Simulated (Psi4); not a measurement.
## Run report: C3H9O4P, single-point calculation

System: C3H9O4P, SMILES O=P(OC)(OC)OC.
Method: PBE0/def2-SVP, RKS, dispersion D4 (Psi4 1.11).

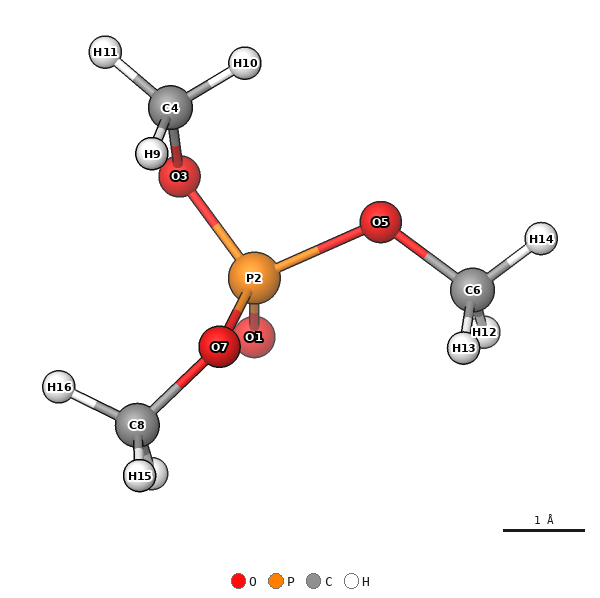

Figure 1. The structure (ball-and-stick view, seen on its broad side; atoms are numbered from 1 in the order of the input).

Input file (input.dat)
```
memory 1600 mb

molecule geom {
  O
  P 1 r2
  O 2 r3 1 a3
  C 3 r4 2 a4 1 d4
  O 2 r5 1 a5 3 d5
  C 5 r6 2 a6 1 d6
  O 2 r7 1 a7 3 d7
  C 7 r8 2 a8 1 d8
  H 4 r9 3 a9 2 d9
  H 4 r10 9 a10 3 d10
  H 4 r11 10 a11 9 d11
  H 6 r12 5 a12 2 d12
  H 6 r13 12 a13 5 d13
  H 6 r14 12 a14 13 d14
  H 8 r15 7 a15 2 d15
  H 8 r16 15 a16 7 d16
  H 8 r17 15 a17 16 d17

  r2 = 1.456867
  r3 = 1.574431
  a3 = 113.21645
  r4 = 1.423639
  a4 = 121.41817
  d4 = -178.96001
  r5 = 1.816
  a5 = 117.80118
  d5 = -118.87388
  r6 = 1.425439
  a6 = 118.83785
  d6 = -51.34698
  r7 = 1.59136
  a7 = 114.66075
  d7 = 122.35332
  r8 = 1.426034
  a8 = 118.69841
  d8 = -36.64599
  r9 = 1.092317
  a9 = 110.84176
  d9 = -51.7816
  r10 = 1.091169
  a10 = 109.52962
  d10 = -121.96016
  r11 = 1.088579
  a11 = 109.78126
  d11 = 120.47309
  r12 = 1.091429
  a12 = 110.40553
  d12 = 51.23289
  r13 = 1.092247
  a13 = 109.8645
  d13 = 121.81533
  r14 = 1.088404
  a14 = 109.85987
  d14 = 120.70429
  r15 = 1.088804
  a15 = 106.79673
  d15 = 166.24327
  r16 = 1.092838
  a16 = 109.43069
  d16 = -119.60236
  r17 = 1.090719
  a17 = 110.25488
  d17 = -120.40255
  symmetry c1
}

set globals {
  reference rks
}

energy_value, wavefunction = energy('pbe0-d4/def2-SVP', return_wfn=True)
```

Hardware: 1 thread of Intel Xeon (Granite Rapids), 64 GiB of memory available, shared host.

Command:
```bash
psi4 -n 1 input.dat output.dat
```

Output
```
Psi4 1.11 release

   => Loading Basis Set <=

    Name: DEF2-SVP
    Role: ORBITAL
    Keyword: BASIS

   => PBE0-D4(BJ,EEQ)ATM: Empirical Dispersion <=

        a1 =       0.400856
        a2 =       5.029288
       alp =      16.000000
        s6 =       1.000000
        s8 =       1.200655
        s9 =       1.000000
        ga =       3.000000
        gc =       2.000000
        wf =       6.000000

         ---------------------------------------------------------
                                   SCF
                              RKS Reference
                        1 Threads,   1525 MiB Core
         ---------------------------------------------------------

  ==> Geometry <==

    Molecular point group: c1
    Full point group: C1

    Geometry (in Angstrom), charge = 0, multiplicity = 1:

       Center              X                  Y                   Z               Mass
    ------------   -----------------  -----------------  -----------------  -----------------
         O           -0.057762792493    -0.140517130311    -1.809636343921    15.994914619570
         P           -0.057762792493    -0.140517130311    -0.352769343921    30.973761998420
         O           -0.057762792493    -1.587454168574     0.267880461576    15.994914619570
         C           -0.079813769366    -1.790627474410     1.676774483331    12.000000000000
         O           -1.464446676688     0.635177603026     0.494221878361    15.994914619570
         C           -1.844675904239     1.958421450191     0.124995933747    12.000000000000
         O            1.163951041826     0.633410541276     0.311217038309    15.994914619570
         C            2.442949260273     0.559830549134    -0.315139498436    12.000000000000
         H            0.710092851742    -1.215277927661     2.164808147615     1.007825032230
         H           -1.048663534728    -1.500450296672     2.086380543149     1.007825032230
         H            0.086224592556    -2.853817026286     1.841284295784     1.007825032230
         H           -1.968822466516     2.030786842072    -0.956932041293     1.007825032230
         H           -1.092609265347     2.675673388765     0.461074698750     1.007825032230
         H           -2.792101844313     2.162445748266     0.620355844405     1.007825032230
         H            3.059880379167     1.334574022301     0.137257114881     1.007825032230
         H            2.899301971647    -0.417399044320    -0.138902672712     1.007825032230
         H            2.351286175371     0.729059106348    -1.388744412383     1.007825032230

  Running in c1 symmetry.

  Rotational constants: A =      0.06352  B =      0.05396  C =      0.04116 [cm^-1]
  Rotational constants: A =   1904.26167  B =   1617.79944  C =   1233.81879 [MHz]
  Nuclear repulsion =  540.648200327641462

  Charge       = 0
  Multiplicity = 1
  Electrons    = 74
  Nalpha       = 37
  Nbeta        = 37

  ==> Algorithm <==

  SCF Algorithm Type is DF.
  DIIS enabled.
  MOM disabled.
  Fractional occupation disabled.
  Guess Type is SAD.
  Energy threshold   = 1.00e-06
  Density threshold  = 1.00e-06
  Integral threshold = 1.00e-12

  ==> Primary Basis <==

  Basis Set: DEF2-SVP
    Blend: DEF2-SVP
    Number of shells: 77
    Number of basis functions: 161
    Number of Cartesian functions: 169
    Spherical Harmonics?: true
    Max angular momentum: 2

  ==> DFT Potential <==

   => LibXC <=

    Version 7.1.2

   => Composite Functional: PBE0-D4BJEEQATM <=

    PBE0-d4bjeeqatm Hyb-GGA Exchange-Correlation Functional

    Deriv               =              1
    GGA                 =           TRUE
    Meta                =          FALSE

    Exchange Hybrid     =           TRUE
    MP2 Hybrid          =          FALSE

   => Exchange Functionals <=

    0.7500   Perdew, Burke & Ernzerhof

   => Exact (HF) Exchange <=

    0.2500               HF

   => Correlation Functionals <=

    1.0000   Perdew, Burke & Ernzerhof

   => LibXC Density Thresholds  <==

    XC_HYB_GGA_XC_PBEH:  1.00E-15

   => Molecular Quadrature <=

    Radial Scheme          =       TREUTLER
    Pruning Scheme         =           NONE
    Nuclear Scheme         =       TREUTLER

    Blocking Scheme        =         OCTREE
    BS radius alpha        =              1
    Pruning alpha          =              1
    Radial Points          =             75
    Spherical Points       =            302
    Total Points           =         360250
    Total Blocks           =           2677
    Max Points             =            256
    Max Functions          =            154
    Weights Tolerance      =       1.00E-15

   => Loading Basis Set <=

    Name: (DEF2-SVP AUX)
    Role: JKFIT
    Keyword: DF_BASIS_SCF

  ==> Integral Setup <==

  DFHelper Memory: AOs need 0.160 GiB; user supplied 0.160 GiB.
  SCF_SUBTYPE=INCORE selected. In-core MEM_DF algorithm will be used.
  Using in-core AOs.

  ==> MemDFJK: Density-Fitted J/K Matrices <==

    J tasked:                   Yes
    K tasked:                   Yes
    wK tasked:                   No
    Memory [MiB]:               163
    Algorithm:                 Core
    Schwarz Cutoff:           1E-12
    Mask sparsity (%):       6.0800
    Fitting Condition:        1E-10

   => Auxiliary Basis Set <=

  Basis Set: (DEF2-SVP AUX)
    Blend: DEF2-UNIVERSAL-JKFIT
    Number of shells: 267
    Number of basis functions: 823
    Number of Cartesian functions: 974
    Spherical Harmonics?: true
    Max angular momentum: 4

  Cached 50.0% of DFT collocation blocks in 0.513 [GiB].

  Minimum eigenvalue in the overlap matrix is 6.9978415981E-03.
  Reciprocal condition number of the overlap matrix is 1.3357187221E-03.
    Using symmetric orthogonalization.

  ==> Pre-Iterations <==

  SCF Guess: Superposition of Atomic Densities via on-the-fly atomic UHF (no occupation information).

   -------------------------
    Irrep   Nso     Nmo
   -------------------------
     A        161     161
   -------------------------
    Total     161     161
   -------------------------

  ==> Iterations <==

                           Total Energy        Delta E     RMS |[F,P]|

   @DF-RKS iter SAD:  -760.31590500451966   -7.60316e+02   0.00000e+00
   @DF-RKS iter   1:  -760.57618665882467   -2.60282e-01   6.28980e-03 ADIIS/DIIS
   @DF-RKS iter   2:  -760.23167479940787    3.44512e-01   8.63103e-03 ADIIS/DIIS
   @DF-RKS iter   3:  -760.99337880508017   -7.61704e-01   1.57856e-03 ADIIS/DIIS
   @DF-RKS iter   4:  -761.01944076731729   -2.60620e-02   4.43808e-04 ADIIS/DIIS
   @DF-RKS iter   5:  -761.02116431157458   -1.72354e-03   1.51502e-04 ADIIS/DIIS
   @DF-RKS iter   6:  -761.02138697158932   -2.22660e-04   4.36931e-05 DIIS
   @DF-RKS iter   7:  -761.02140443068015   -1.74591e-05   1.36573e-05 DIIS
   @DF-RKS iter   8:  -761.02140616086035   -1.73018e-06   3.39201e-06 DIIS
   @DF-RKS iter   9:  -761.02140627650522   -1.15645e-07   7.50580e-07 DIIS
  Energy and wave function converged.

  ==> Post-Iterations <==

   Electrons on quadrature grid:
      Ntotal   =   74.0000294604 ; deviation = 2.946e-05

    Orbital Energies [Eh]
    ---------------------

    Doubly Occupied:

       1A    -77.354795     2A    -19.255312     3A    -19.252316
       4A    -19.224678     5A    -19.172108     6A    -10.299949
       7A    -10.298856     8A    -10.277477     9A     -6.744483
      10A     -4.886312    11A     -4.885605    12A     -4.884522
      13A     -1.122166    14A     -1.070593    15A     -1.016064
      16A     -0.986023    17A     -0.755213    18A     -0.731091
      19A     -0.692430    20A     -0.597556    21A     -0.552233
      22A     -0.531194    23A     -0.505243    24A     -0.487191
      25A     -0.481811    26A     -0.475444    27A     -0.456669
      28A     -0.446468    29A     -0.422561    30A     -0.390028
      31A     -0.375443    32A     -0.357924    33A     -0.337561
      34A     -0.335803    35A     -0.313072    36A     -0.312386
      37A     -0.292799

    Virtual:

      38A      0.040115    39A      0.071997    40A      0.086862
      41A      0.093142    42A      0.109421    43A      0.117067
      44A      0.129350    45A      0.135296    46A      0.141925
      47A      0.146426    48A      0.157581    49A      0.168536
      50A      0.184526    51A      0.191008    52A      0.208668
      53A      0.216095    54A      0.350470    55A      0.418602
      56A      0.430227    57A      0.450126    58A      0.467094
      59A      0.470943    60A      0.477835    61A      0.484702
      62A      0.529607    63A      0.553915    64A      0.605342
      65A      0.611727    66A      0.633898    67A      0.644798
      68A      0.649513    69A      0.652470    70A      0.658211
      71A      0.660737    72A      0.667775    73A      0.673986
      74A      0.676705    75A      0.682154    76A      0.687568
      77A      0.690597    78A      0.751170    79A      0.786079
      80A      0.841779    81A      0.874584    82A      0.897430
      83A      0.944563    84A      0.956313    85A      0.977916
      86A      1.041422    87A      1.050988    88A      1.057846
      89A      1.100690    90A      1.120241    91A      1.143278
      92A      1.197095    93A      1.226577    94A      1.283726
      95A      1.303659    96A      1.320183    97A      1.356682
      98A      1.363958    99A      1.424349   100A      1.472177
     101A      1.498849   102A      1.511051   103A      1.522052
     104A      1.529441   105A      1.539293   106A      1.553952
     107A      1.579895   108A      1.689477   109A      1.722232
     110A      1.723556   111A      1.733922   112A      1.752269
     113A      1.760545   114A      1.777744   115A      1.812118
     116A      1.830523   117A      1.851569   118A      1.882690
     119A      1.891328   120A      1.913273   121A      1.932317
     122A      1.943027   123A      1.983274   124A      2.164348
     125A      2.168157   126A      2.183278   127A      2.319343
     128A      2.329875   129A      2.347869   130A      2.371921
     131A      2.378187   132A      2.394259   133A      2.596181
     134A      2.647785   135A      2.665091   136A      2.665839
     137A      2.669794   138A      2.681675   139A      2.696307
     140A      2.697501   141A      2.740597   142A      2.754543
     143A      2.786936   144A      2.826394   145A      2.831080
     146A      2.862703   147A      2.887537   148A      2.923302
     149A      2.959271   150A      2.985427   151A      2.990493
     152A      3.011797   153A      3.014608   154A      3.028903
     155A      3.057850   156A      3.181118   157A      3.254460
     158A      3.317599   159A      3.345530   160A      3.374917
     161A      3.467834

    Final Occupation by Irrep:
              A
    DOCC [    37 ]
    NA   [    37 ]
    NB   [    37 ]

  @DF-RKS Final Energy:  -761.02140627650522

   => Energetics <=

    Nuclear Repulsion Energy =            540.6482003276414616
    One-Electron Energy =               -2120.7532617704737277
    Two-Electron Energy =                 877.2762634592344284
    DFT Exchange-Correlation Energy =     -58.1796809567662336
    Empirical Dispersion Energy =          -0.0129273361411619
    VV10 Nonlocal Energy =                  0.0000000000000000
    Total Energy =                       -761.0214062765052176

Computation Completed

Properties will be evaluated at   0.000000,   0.000000,   0.000000 [a0]

Properties computed using the SCF density matrix

 Multipole Moments:

 ------------------------------------------------------------------------------------
     Multipole            Electronic (a.u.)      Nuclear  (a.u.)        Total (a.u.)
 ------------------------------------------------------------------------------------

 L = 1.  Multiply by 2.5417464519 to convert [e a0] to [Debye]
 Dipole X            :         -1.3938749            2.1178817            0.7240068
 Dipole Y            :         -2.6350182            2.8884837            0.2534656
 Dipole Z            :         -3.7016925            4.8458080            1.1441154
 Magnitude           :                                                    1.3774726

 ------------------------------------------------------------------------------------

	total time  =         15 seconds =       0.25 minutes

    Psi4 run time: 0:00:14.36
```

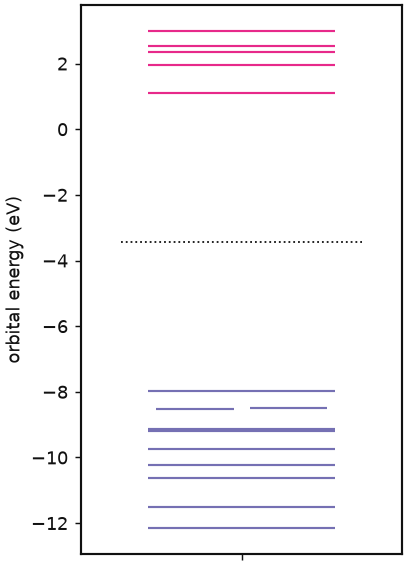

Figure 2. Orbital energies near the frontier; the dotted line parts filled from empty levels, and levels within 0.02 eV of each other stand side by side. Highest filled −7.97 eV, lowest empty 1.09 eV, 9.06 eV apart.

Summary

| quantity | value |
| --- | --- |
| outcome | converged |
| total energy | −761.021406 hartree |
| dispersion energy | −0.012927 hartree |
| basis functions | 161 |
| HOMO | −7.97 eV |
| LUMO | 1.09 eV |
| dipole moment | 3.50 D |
| wall time | 15 s |
| peak memory | 0.94 GiB |
